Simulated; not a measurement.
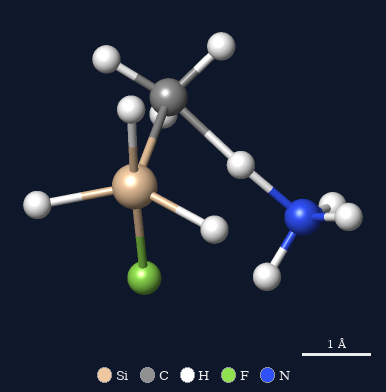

CH10FNSi, before the constrained relaxation. A ball-and-stick model, seen at a tilt.

The reaction that was planned forms Si1–F7, H6–N9, C2–H8 and breaks Si1–C2, H6–F7, H8–N9 (atoms numbered from 1 in input order).

Computed with RKS PBE0-D4/def2-SVP.

Input
```yaml
crystal:
  periodic: [false, false, false]
  atoms:
    - {symbol: Si, position_ang: [-1.445400, -0.048900, -0.151200]}
    - {symbol: C, position_ang: [0.017400, 0.061200, 1.274100]}
    - {symbol: H, position_ang: [-1.068100, -0.878800, -1.328900]}
    - {symbol: H, position_ang: [-2.090800, -1.222000, 0.571600]}
    - {symbol: H, position_ang: [-2.504900, 0.919600, 0.123100]}
    - {symbol: H, position_ang: [1.062300, 0.599800, -1.518000]}
    - {symbol: F, position_ang: [-0.635200, 1.285300, -1.047500]}
    - {symbol: H, position_ang: [0.732700, -0.094200, 0.009800]}
    - {symbol: N, position_ang: [1.515600, -0.103300, -0.926300]}
    - {symbol: H, position_ang: [0.662500, 0.936800, 1.392200]}
    - {symbol: H, position_ang: [0.526600, -0.843700, 1.613200]}
    - {symbol: H, position_ang: [-0.730300, 0.222300, 2.047500]}
    - {symbol: H, position_ang: [1.499800, -1.006800, -1.386100]}
    - {symbol: H, position_ang: [2.457800, 0.172600, -0.673500]}
basis:
  gaussian: {orbitals: def2-SVP}
hamiltonian: {xc: pbe0, dispersion: d4}
relax: {f_tol: 0.04, max_steps: 150, escape_saddle: false, constraints: [{distance: [0, 6]}, {distance: [5, 8]}, {distance: [1, 7]}, {distance: [0, 1]}, {distance: [5, 6]}, {distance: [7, 8]}]}
```

Launched with:
```bash
dft run in.yaml --threads 8 --pin off --events-out ev --progress --plain --max-ram 19148MiB
```

Predict the outcome.

Answer. The energy falls by 15.3 kJ/mol in 6 accepted moves (7 points after the start). Largest force component left free by the constraints: 0.75 eV/Å at the start, 0.017 eV/Å at the end. The line search rejected the trial step at point 5 of the run, counted from 0. H12 moves most after the best rigid fit: 0.30 Å. Largest moves by element: H 0.30 Å, F 0.22 Å, Si 0.05 Å, C 0.04 Å, N 0.03 Å. Near-neighbour distances that change, for instance: Si1–H5 1.461 → 1.500 Å, Si1–H3 1.489 → 1.517 Å, Si1–H4 1.522 → 1.540 Å, C2–H10 1.094 → 1.106 Å. Bond angles that change, for instance: H3–Si1–H5 134.5° → 119.9°, C2–Si1–H5 110.6° → 119.8°, H4–Si1–F7 177.4° → 170.0°. Cost: 11 s on 8 threads of Intel Xeon Platinum 8375C @ 2.90GHz, on a shared host.

History of the run:

```json
{"step": "0", "E − E(0), kJ/mol": "0.00", "largest force component, eV/Å": "0.7459", "note": ""}
{"step": "1", "E − E(0), kJ/mol": "-9.24", "largest force component, eV/Å": "0.1842", "note": ""}
{"step": "2", "E − E(0), kJ/mol": "-12.41", "largest force component, eV/Å": "0.2275", "note": ""}
{"step": "3", "E − E(0), kJ/mol": "-13.98", "largest force component, eV/Å": "0.2015", "note": ""}
{"step": "4", "E − E(0), kJ/mol": "-14.99", "largest force component, eV/Å": "0.1322", "note": ""}
{"step": "5", "E − E(0), kJ/mol": "-14.94", "largest force component, eV/Å": "0.0915", "note": "rejected"}
{"step": "6", "E − E(0), kJ/mol": "-15.29", "largest force component, eV/Å": "0.0412", "note": ""}
{"step": "7", "E − E(0), kJ/mol": "-15.34", "largest force component, eV/Å": "0.0167", "note": ""}
```

Final geometry:

```xyz
14

Si   -1.3952   -0.0556   -0.1536
C     0.0488    0.0740    1.2892
H    -1.1145   -0.8091   -1.4399
H    -1.8641   -1.3015    0.6215
H    -2.6691    0.7223   -0.0043
H     1.0415    0.6543   -1.4206
F    -0.6032    1.3983   -0.8598
H     0.7815   -0.1389    0.0434
N     1.5026   -0.1250   -0.9410
H     0.8242    0.8545    1.3972
H     0.3413   -0.8513    1.8087
H    -0.7740    0.4881    1.9049
H     1.3946   -0.9752   -1.4921
H     2.4856    0.0649   -0.7536
```

After the run, drawn alike:

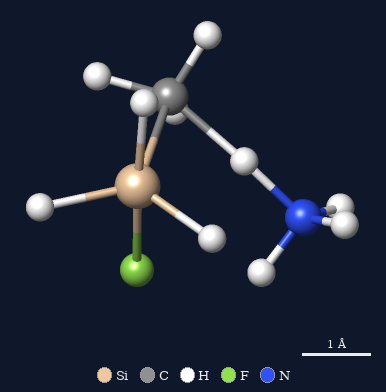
